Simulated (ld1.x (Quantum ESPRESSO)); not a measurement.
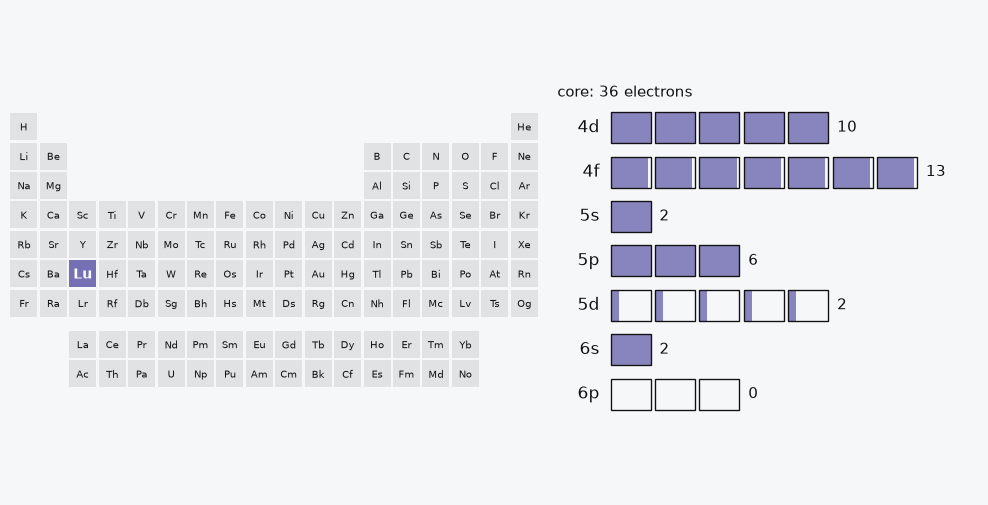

Left, the place of lutetium in the periodic table; right, the valence shells of the reference configuration: a box for each of the 2l + 1 orbitals, shaded by the share of the shell that is filled, with the electron count at the right.

**Lu: pseudopotential generation (part 1 of 2)**

Lutetium (Lu, Z = 71), core [Kr], reference valence 4d10 4f13 5s2 5p6 5d2 6s2 6p0, valence charge 35. Computed at this level: ultrasoft potential, LDA (PZ), fully relativistic, made with ld1.x (Quantum ESPRESSO) 7.5.

## Input file
```
 &input
   title='Lu', zed=71., rel=2, dft='PZ', iswitch=3,
   config='[Xe] 4f13 5d2 6s2 6p0', rel_dist='average',
   nld=7, rlderiv=2.55, eminld=-17.0, emaxld=5.0, deld=0.04
 /
 &inputp
   pseudotype=3, tm=.true., lloc=-1, rcloc=2.05,
   nlcc=.false.,
   which_augfun='PSQ', rmatch_augfun=0.85,
   file_pseudopw='Lu.UPF', file_wfcaegen='ae.wfc', file_wfcncgen='nc.wfc', file_beta='beta', file_chi='chi', file_wfcusgen='us.wfc'
 /
8
5S  1  0   2.00   0.00  1.50  1.75  0.0
6S  2  0   2.00   0.00  1.50  1.75  0.0
5P  2  1   6.00   0.00  1.80  2.35  0.0
6P  3  1   0.00   0.00  1.80  2.35  0.0
4D  3  2  10.00   0.00  0.75  1.05  0.0
5D  4  2   2.00   0.00  0.75  1.05  0.0
4F  4  3  13.00   0.00  1.25  1.35  0.0
4F  4  3   0.00  -0.75  1.25  1.35  0.0
 &test
   configts(1)='4d10 4f13 5s2 5p6 5d2 6s2 6p0'
 /
```

## Input of the test run
```
 &input
   title='Lu', zed=71., rel=2, dft='PZ', iswitch=2,
   config='[Xe] 4f13 5d2 6s2 6p0', rel_dist='average'
 /
 &test
   file_pseudo='Lu.UPF', nconf=8,
   configts(1)='4d10 4f13 5s2 5p6 5d2 6s2 6p0',
   configts(2)='4d10 4f14 5s2 5p6 5d1 6s2 6p0',
   configts(3)='4d10 4f14 5s2 5p6 5d1 6s1 6p0',
   configts(4)='4d10 4f14 5s2 5p6 5d1 6s0 6p0',
   configts(5)='4d10 4f14 5s2 5p6 5d0 6s0 6p0',
   configts(6)='4d10 4f14 5s2 5p5 5d1 6s2 6p0',
   configts(7)='4d10 4f14 5s2 5p6 5d0 6s2 6p1',
   configts(8)='4d10 4f14 5s1 5p6 5d1 6s2 6p0'
 /
```

Hardware: 1 CPU thread, shared host.

Launched with:
```bash
ld1.x < Lu.in > Lu.out
```

## The program's output
```
     Program LD1 v.7.5
     --------------------------- All-electron run ----------------------------

     Lu
     dirac relativistic calculation

     atomic number is 71.00
     dft =PZ   lsd =0 sic =0 latt =0  beta=0.20 tr2=1.0E-14
     Exchange-correlation= PZ
                           (   1   1   0   0   0   0   0)
     mesh =1271 r(mesh) = 100.71756 a.u. xmin = -7.00 dx = 0.01250
     1 Ry =  13.60569312 eV, c = 137.03599908

     n l j   nl                  e(Ry)          e(Ha)          e(eV)
     Spin orbit split results
     1 0 0.5 1S 1( 2.00)     -4639.0208     -2319.5104    -63117.0935
     2 0 0.5 2S 1( 2.00)      -789.7660      -394.8830    -10745.3145
     2 1 0.5 2P 1( 2.00)      -754.0248      -377.0124    -10259.0299
     2 1 1.5 2P 1( 4.00)      -671.9793      -335.9896     -9142.7436
     3 0 0.5 3S 1( 2.00)      -179.4572       -89.7286     -2441.6390
     3 1 0.5 3P 1( 2.00)      -163.6236       -81.8118     -2226.2125
     3 1 1.5 3P 1( 4.00)      -146.1316       -73.0658     -1988.2214
     4 0 0.5 4S 1( 2.00)       -36.1730       -18.0865      -492.1592
     4 1 0.5 4P 1( 2.00)       -29.7267       -14.8633      -404.4520
     4 1 1.5 4P 1( 4.00)       -25.7159       -12.8580      -349.8832
     3 2 1.5 3D 1( 4.00)      -119.1772       -59.5886     -1621.4890
     3 2 2.5 3D 1( 6.00)      -115.3560       -57.6780     -1569.4984
     5 0 0.5 5S 1( 2.00)        -4.7908        -2.3954       -65.1828
     5 1 0.5 5P 1( 2.00)        -2.9608        -1.4804       -40.2834
     5 1 1.5 5P 1( 4.00)        -2.4181        -1.2090       -32.8997
     4 2 1.5 4D 1( 4.00)       -15.0968        -7.5484      -205.4021
     4 2 2.5 4D 1( 6.00)       -14.3620        -7.1810      -195.4046
     4 3 2.5 4F 1( 5.57)        -1.3105        -0.6552       -17.8300
     4 3 3.5 4F 1( 7.43)        -1.1925        -0.5963       -16.2254
     5 2 1.5 5D 1( 0.80)        -0.2395        -0.1198        -3.2591
     5 2 2.5 5D 1( 1.20)        -0.2070        -0.1035        -2.8163
     6 0 0.5 6S 1( 2.00)        -0.3800        -0.1900        -5.1706
     6 1 0.5 6P 1( 0.00)        -0.1288        -0.0644        -1.7526
     6 1 1.5 6P 1( 0.00)        -0.1000        -0.0500        -1.3606
     Averaged results
     1 0     1S 1( 2.00)     -4639.0208     -2319.5104    -63117.0935
     2 0     2S 1( 2.00)      -789.7660      -394.8830    -10745.3145
     2 1     2P 1( 6.00)      -699.3278      -349.6639     -9514.8390
     3 0     3S 1( 2.00)      -179.4572       -89.7286     -2441.6390
     3 1     3P 1( 6.00)      -151.9623       -75.9811     -2067.5518
     4 0     4S 1( 2.00)       -36.1730       -18.0865      -492.1592
     4 1     4P 1( 6.00)       -27.0529       -13.5264      -368.0728
     3 2     3D 1(10.00)      -116.8845       -58.4423     -1590.2947
     5 0     5S 1( 2.00)        -4.7908        -2.3954       -65.1828
     5 1     5P 1( 6.00)        -2.5990        -1.2995       -35.3610
     4 2     4D 1(10.00)       -14.6559        -7.3279      -199.4036
     4 3     4F 1(13.00)        -1.2431        -0.6215       -16.9131
     5 2     5D 1( 2.00)        -0.2200        -0.1100        -2.9934
     6 0     6S 1( 2.00)        -0.3800        -0.1900        -5.1706
     6 1     6P 1( 0.00)        -0.1096        -0.0548        -1.4912

     final scf error:  9.7E-15 reached in  30 iterations

     Etot =  -29143.692246 Ry,  -14571.846123 Ha, -396520.133172 eV

     Ekin =   32486.635467 Ry,   16243.317733 Ha,  442003.192757 eV
     Encl =  -72463.316844 Ry,  -36231.658422 Ha, -985913.651656 eV
     Eh   =   11418.492547 Ry,    5709.246273 Ha,  155356.505520 eV
     Exc  =    -585.503415 Ry,    -292.751708 Ha,   -7966.179793 eV

     normalization and overlap integrals

     s(1S/1S) =  1.000000  <r> =   0.0193  <r2> =    0.0005  r(max) =   0.0121
     s(2S/2S) =  1.000000  <r> =   0.0813  <r2> =    0.0079  r(max) =   0.0698
     s(2P/2P) =  1.000000  <r> =   0.0674  <r2> =    0.0056  r(max) =   0.0523
     s(2P/2P) =  1.000000  <r> =   0.0750  <r2> =    0.0069  r(max) =   0.0586
     s(3S/3S) =  1.000000  <r> =   0.2124  <r2> =    0.0517  r(max) =   0.1969
     s(3P/3P) =  1.000000  <r> =   0.2021  <r2> =    0.0476  r(max) =   0.1849
     s(3P/3P) =  1.000000  <r> =   0.2164  <r2> =    0.0543  r(max) =   0.1969
     s(4S/4S) =  1.000000  <r> =   0.4776  <r2> =    0.2579  r(max) =   0.4492
     s(4P/4P) =  1.000000  <r> =   0.4844  <r2> =    0.2675  r(max) =   0.4492
     s(4P/4P) =  1.000000  <r> =   0.5171  <r2> =    0.3045  r(max) =   0.4782
     s(3D/3D) =  1.000000  <r> =   0.1899  <r2> =    0.0424  r(max) =   0.1553
     s(3D/3D) =  1.000000  <r> =   0.1943  <r2> =    0.0443  r(max) =   0.1592
     s(5S/5S) =  1.000000  <r> =   1.1549  <r2> =    1.5019  r(max) =   1.0380
     s(5P/5P) =  1.000000  <r> =   1.2879  <r2> =    1.8865  r(max) =   1.1189
     s(5P/5P) =  1.000000  <r> =   1.3975  <r2> =    2.2246  r(max) =   1.2060
     s(4D/4D) =  1.000000  <r> =   0.5392  <r2> =    0.3377  r(max) =   0.4782
     s(4D/4D) =  1.000000  <r> =   0.5506  <r2> =    0.3520  r(max) =   0.4842
     s(4F/4F) =  1.000000  <r> =   0.6847  <r2> =    0.6062  r(max) =   0.4606
     s(4F/4F) =  1.000000  <r> =   0.6971  <r2> =    0.6309  r(max) =   0.4664
     s(5D/5D) =  1.000000  <r> =   2.4217  <r2> =    7.2928  r(max) =   1.6902
     s(5D/5D) =  1.000000  <r> =   2.5437  <r2> =    8.0849  r(max) =   1.7329
     s(6S/6S) =  1.000000  <r> =   3.4697  <r2> =   13.7313  r(max) =   2.9295
     s(6P/6P) =  1.000000  <r> =   4.7362  <r2> =   26.0449  r(max) =   3.8088
     s(6P/6P) =  1.000000  <r> =   5.1983  <r2> =   31.3992  r(max) =   4.2094

     ------------------------ End of All-electron run ------------------------

     --------------------- Generating US pseudopotential ---------------------

      Generating local potential from pseudized AE potential:
      Matching radius rcloc =   2.0500

      Local pseudo, rcloc= 2.039 Estimated cut-off energy=     6.00 Ry

     Fully relativistic calculation: |psi|^2

     Wfc 5S LC norm =  0.99963807 SC norm =  0.00036188 missing  0.00000005

     Wfc 6S LC norm =  0.99996044 SC norm =  0.00003702 missing  0.00000254

     Wfc 5P LC norm =  0.99970985 SC norm =  0.00029006 missing  0.00000008

     Wfc 5P LC norm =  0.99975182 SC norm =  0.00024772 missing  0.00000046

     Wfc 6P LC norm =  0.99997990 SC norm =  0.00001942 missing  0.00000068

     Wfc 6P LC norm =  0.99998330 SC norm =  0.00001385 missing  0.00000285

     Wfc 4D LC norm =  0.99873191 SC norm =  0.00126809 missing  0.00000000

     Wfc 4D LC norm =  0.99877438 SC norm =  0.00122562 missing  0.00000000

     Wfc 5D LC norm =  0.99991194 SC norm =  0.00008798 missing  0.00000008

     Wfc 5D LC norm =  0.99991973 SC norm =  0.00007485 missing  0.00000543

     Wfc 4F LC norm =  0.99919134 SC norm =  0.00080866 missing  0.00000000

     Wfc 4F LC norm =  0.99921054 SC norm =  0.00078939 missing  0.00000007
      Wfc-us  5S rcutus= 1.755  Estimated cut-off energy=    17.65 Ry
      Wfc-us  6S rcutus= 1.755  Estimated cut-off energy=    34.98 Ry
      Wfc-us  5P rcutus= 2.369  Estimated cut-off energy=    15.63 Ry
      Wfc-us  5P rcutus= 2.369  Estimated cut-off energy=    15.38 Ry
      Wfc-us  6P rcutus= 2.369  Estimated cut-off energy=    29.34 Ry
      Wfc-us  6P rcutus= 2.369  Estimated cut-off energy=    28.75 Ry
      Wfc-us  4D rcutus= 1.038  Estimated cut-off energy=   116.01 Ry
      Wfc-us  4D rcutus= 1.038  Estimated cut-off energy=   115.65 Ry
      Wfc-us  5D rcutus= 1.038  Estimated cut-off energy=    94.77 Ry
      Wfc-us  5D rcutus= 1.038  Estimated cut-off energy=    94.09 Ry
      Wfc-us  4F rcutus= 1.367  Estimated cut-off energy=    86.47 Ry
      Wfc-us  4F rcutus= 1.367  Estimated cut-off energy=    86.34 Ry
      Wfc-us  4F rcutus= 1.367  Estimated cut-off energy=   111.25 Ry
      Wfc-us  4F rcutus= 1.367  Estimated cut-off energy=   101.39 Ry

     Q pseudized with Bessel functions
     Expected ecutrho=     735.3215 due to l1=  3   l2=  3

     ------------------- End of pseudopotential generation -------------------
```

(Continued in part 2.) Outcome of the run: generated, but the overlap operator is not positive, so unusable; the Bessel test doesn't meet the 5d5/2 level.

The run behind this took 7.7 s (wall time) on one thread (processor not recorded).
